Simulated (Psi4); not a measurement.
**C2H2N2 (SMILES N#CC=N) at revPBE/6-311+G(d,p)**

What is the vertical singlet–triplet gap of C2H2N2 at revPBE/6-311+G**? 

The calculation is run with Psi4 1.11.

**1. The structure to begin with**

C2H2N2: 6 atoms, total charge 0, spin state singlet. SMILES: `N#CC=N`. The shape is that of a GFN2-xTB optimisation.

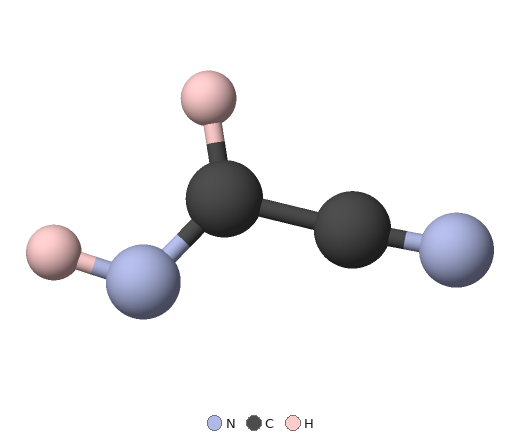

The structure, seen from a chosen angle (nitrogen light blue, carbon dark grey, hydrogen pink).

**2. A single-point energy at revPBE/6-311+G(d,p)**

The input, job.dat:

```
memory 1.6 GB

molecule {
  0 1
  N      0.688470    -1.947810     1.152190
  C      0.404610    -0.983360     0.605210
  C      0.113160     0.238110    -0.068720
  N     -1.021350     0.433600    -0.569790
  H      0.968350     0.930790    -0.083620
  H     -1.153240     1.328670    -1.035260
  symmetry c1
  no_reorient
  no_com
}

set {
  puream               true
  e_convergence        1e-09
  d_convergence        1e-08
  scf_type             pk
  dft_radial_points    99
  dft_spherical_points 590
}

E, wfn = energy('revpbe/6-311+G**', return_wfn=True)
```

Run with:

```
psi4 job.dat job.out -n 1
```

job.out:

```text
Psi4 1.11 release

   => Loading Basis Set <=

    Name: 6-311+G**
    Role: ORBITAL
    Keyword: BASIS

         ---------------------------------------------------------
                                   SCF
                              RKS Reference
                        1 Threads,   1525 MiB Core
         ---------------------------------------------------------

  ==> Geometry <==

    Molecular point group: c1
    Full point group: C1

    Geometry (in Angstrom), charge = 0, multiplicity = 1:

       Center              X                  Y                   Z               Mass
    ------------   -----------------  -----------------  -----------------  -----------------
         N            0.688470000000    -1.947810000000     1.152190000000    14.003074004430
         C            0.404610000000    -0.983360000000     0.605210000000    12.000000000000
         C            0.113160000000     0.238110000000    -0.068720000000    12.000000000000
         N           -1.021350000000     0.433600000000    -0.569790000000    14.003074004430
         H            0.968350000000     0.930790000000    -0.083620000000     1.007825032230
         H           -1.153240000000     1.328670000000    -1.035260000000     1.007825032230

  Running in c1 symmetry.

[... 124 lines left out ...]
                        Total Energy        Delta E     RMS |[F,P]|
[... 2 lines left out ...]
   @RKS iter   1:  -186.52299403432934   -2.81193e-01   8.64606e-03 ADIIS/DIIS
[... 1 line left out ...]
   @RKS iter   3:  -186.78743778718319   -7.66084e-01   4.25408e-03 ADIIS/DIIS
[... 1 line left out ...]
   @RKS iter   5:  -186.86812545778255   -7.59298e-03   1.03760e-03 ADIIS/DIIS
[... 1 line left out ...]
   @RKS iter   7:  -186.87316607137467   -3.52956e-04   4.12337e-05 DIIS
[... 1 line left out ...]
   @RKS iter   9:  -186.87317436023406   -8.46718e-07   1.39048e-06 DIIS
[... 1 line left out ...]
   @RKS iter  11:  -186.87317436977364   -7.40926e-10   3.14025e-08 DIIS
[... 1 line left out ...]
  Energy and wave function converged.
[... 25 lines left out ...]
    Final Occupation by Irrep:
              A
    DOCC [    14 ]
    NA   [    14 ]
    NB   [    14 ]

  @RKS Final Energy:  -186.87317436977878

   => Energetics <=

    Nuclear Repulsion Energy =             90.9777598600188071
    One-Electron Energy =                -431.4478763759267963
    Two-Electron Energy =                 178.9044984130710816
    DFT Exchange-Correlation Energy =     -25.3075562669418836
    Empirical Dispersion Energy =           0.0000000000000000
    VV10 Nonlocal Energy =                  0.0000000000000000
    Total Energy =                       -186.8731743697787806

Computation Completed

Properties will be evaluated at   0.000000,   0.000000,   0.000000 [a0]

Properties computed using the SCF density matrix

 Multipole Moments:

 ------------------------------------------------------------------------------------
     Multipole            Electronic (a.u.)      Nuclear  (a.u.)        Total (a.u.)
 ------------------------------------------------------------------------------------

 L = 1.  Multiply by 2.5417464519 to convert [e a0] to [Debye]
 Dipole X            :         -0.8693385            1.1179053            0.2485668
 Dipole Y            :         25.6910097          -24.2102452            1.4807646
 Dipole Z            :        -12.2706326           11.6725737           -0.5980588
 Magnitude           :                                                    1.6162065

 ------------------------------------------------------------------------------------

	total time  =         19 seconds =       0.32 minutes

    Psi4 run time: 0:00:18.99
```

It took 21 s on 1 thread of Intel Xeon Platinum 8488C (Sapphire Rapids), shared host; peak memory 0.69 GiB.

**3. The triplet at the same level**

The input, calc.in:

```
memory 1600 mb

molecule molecule1 {
  0 3
  N      0.688470    -1.947810     1.152190
  C      0.404610    -0.983360     0.605210
  C      0.113160     0.238110    -0.068720
  N     -1.021350     0.433600    -0.569790
  H      0.968350     0.930790    -0.083620
  H     -1.153240     1.328670    -1.035260
  symmetry c1
  no_reorient
  no_com
}

set basis 6-311+G**
set reference uks
set puream true
set e_convergence 1e-09
set d_convergence 1e-08
set scf_type pk
set dft_radial_points 99
set dft_spherical_points 590
set maxiter 200

energy_value, wavefunction = energy('revpbe', return_wfn=True)
oeprop(wavefunction, 'QUADRUPOLE', 'MAYER_INDICES', 'MULLIKEN_CHARGES')
```

Run with:

```
psi4 -n 1 calc.in calc.out
```

calc.out:

```text
Psi4 1.11 release

   => Loading Basis Set <=

    Name: 6-311+G**
    Role: ORBITAL
    Keyword: BASIS

         ---------------------------------------------------------
                                   SCF
                              UKS Reference
                        1 Threads,   1525 MiB Core
         ---------------------------------------------------------

  ==> Geometry <==

    Molecular point group: c1
    Full point group: C1

    Geometry (in Angstrom), charge = 0, multiplicity = 3:

       Center              X                  Y                   Z               Mass
    ------------   -----------------  -----------------  -----------------  -----------------
         N            0.688470000000    -1.947810000000     1.152190000000    14.003074004430
         C            0.404610000000    -0.983360000000     0.605210000000    12.000000000000
         C            0.113160000000     0.238110000000    -0.068720000000    12.000000000000
         N           -1.021350000000     0.433600000000    -0.569790000000    14.003074004430
         H            0.968350000000     0.930790000000    -0.083620000000     1.007825032230
         H           -1.153240000000     1.328670000000    -1.035260000000     1.007825032230

  Running in c1 symmetry.

[... 76 lines left out ...]
    Weights Tolerance      =       1.00E-15
[... 51 lines left out ...]
   @UKS iter   2:  -184.64606441695966    1.71957e+00   1.61679e-02 DIIS/ADIIS
[... 3 lines left out ...]
   @UKS iter   6:  -186.73524139429028   -9.19419e-03   3.18416e-04 DIIS/ADIIS
[... 3 lines left out ...]
   @UKS iter  10:  -186.73582461826840   -1.78022e-05   1.50346e-05 DIIS
[... 3 lines left out ...]
   @UKS iter  14:  -186.73582607921080   -8.49610e-10   5.61807e-08 DIIS
[... 3 lines left out ...]
  Energy and wave function converged.
[... 11 lines left out ...]
   @S   Expected:                1.000000000E+00
[... 49 lines left out ...]
    Nuclear Repulsion Energy =             90.9777598600188071
[... 3 lines left out ...]
    Empirical Dispersion Energy =           0.0000000000000000
[... 26 lines left out ...]
 Dipole Y            :         26.0178997          -24.2102452            1.8076546
[... 19 lines left out ...]
 Dipole Z            :        -12.6379037           11.6725737           -0.9653300
[... 56 lines left out ...]
                 6

    1     0.00244584046183
    2     0.01790707279394
    3    -0.00659478185754
    4     0.46350729913199
    5     0.00104949804626
    6     0.00000000000000

  Beta Contribution:
  Irrep: 1 Size: 6 x 6

                 1                   2                   3                   4                   5

    1     0.00000000000000     1.19905881658345     0.05994236788169     0.09317381718241     0.01276869098896
    2     1.19905881658345     0.00000000000000     0.51136788225000     0.00842370479897     0.01986949796423
    3     0.05994236788169     0.51136788225000     0.00000000000000     0.95683090602846     0.36648292066020
    4     0.09317381718241     0.00842370479897     0.95683090602846     0.00000000000000     0.04741141988332
    5     0.01276869098896     0.01986949796423     0.36648292066020     0.04741141988332     0.00000000000000
    6     0.00628935185201     0.02006148750845    -0.00616586549189     0.44093413873814     0.00258368439466

                 6

    1     0.00628935185201
    2     0.02006148750845
    3    -0.00616586549189
    4     0.44093413873814
    5     0.00258368439466
    6     0.00000000000000

  Atomic Valences:

 #  #
 Irrep: 1
      1:    2.572170825868914
      2:    3.480135784513589
      3:    3.551150019397144
      4:    2.409528366410845
      5:    0.936313972629931
      6:    0.942017725577862

    Psi4 run time: 0:00:32.99
```

Wall time 35 s (1 thread of Intel Xeon Platinum 8488C (Sapphire Rapids), shared host); peak memory 0.7 GiB.

**4. What came out**

Level: revPBE/6-311+G**.

```
                                        quantity          value
                           singlet: total energy  -186.87317 Eh
                          singlet: dipole moment         4.11 D
                            singlet: HOMO energy       -7.20 eV
                            singlet: LUMO energy       -3.31 eV
                          singlet: HOMO–LUMO gap        3.90 eV
                           triplet: total energy  -186.73583 Eh
                          triplet: dipole moment         5.28 D
     triplet: HOMO energy (highest over α and β)       -3.78 eV
                                   triplet: ⟨S²⟩          2.005
vertical energy of the triplet above the singlet       3.737 eV
```

At this shape the triplet lies 3.74 eV (86 kcal/mol) above the singlet.
